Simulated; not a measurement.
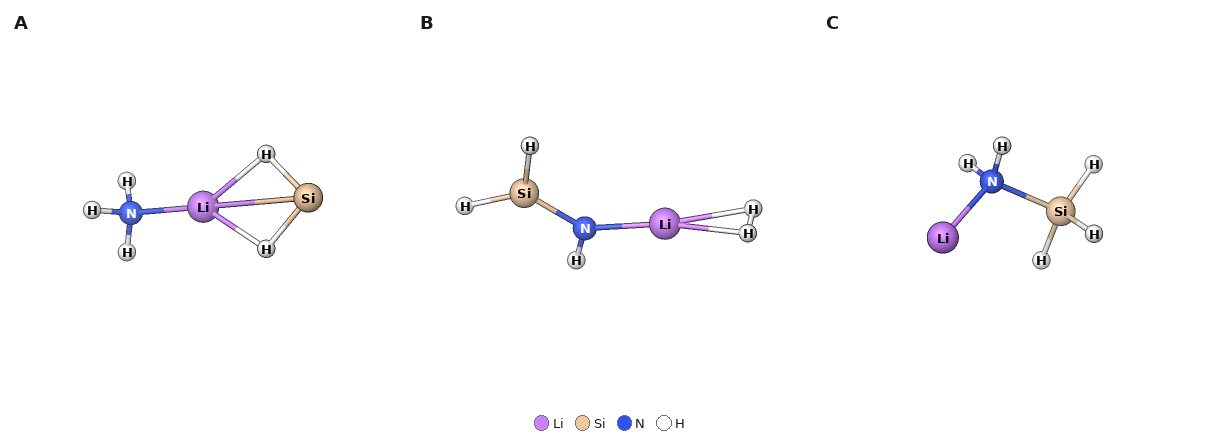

3 stationary structures of one formula. The species has charge +1 and is a spin singlet. Geometries: PBE-D4/def2-SVP. Electronic energies: PBE-D4/def2-SVP, without zero-point energy. No frequency run is at hand to confirm each as a minimum. Each is one conformer, not always the lowest.

**Which structure is the most stable?**

C is lowest (Cs); B lies 1.674 eV above it, A lies 1.898 eV above it.

Time and hardware: 3 timed runs behind this (inputs of 8 atoms) needed 7.5 to 85 s of wall time each, on 2 threads of Arm Neoverse V1. The hosts were shared with other jobs. The program was a development build.
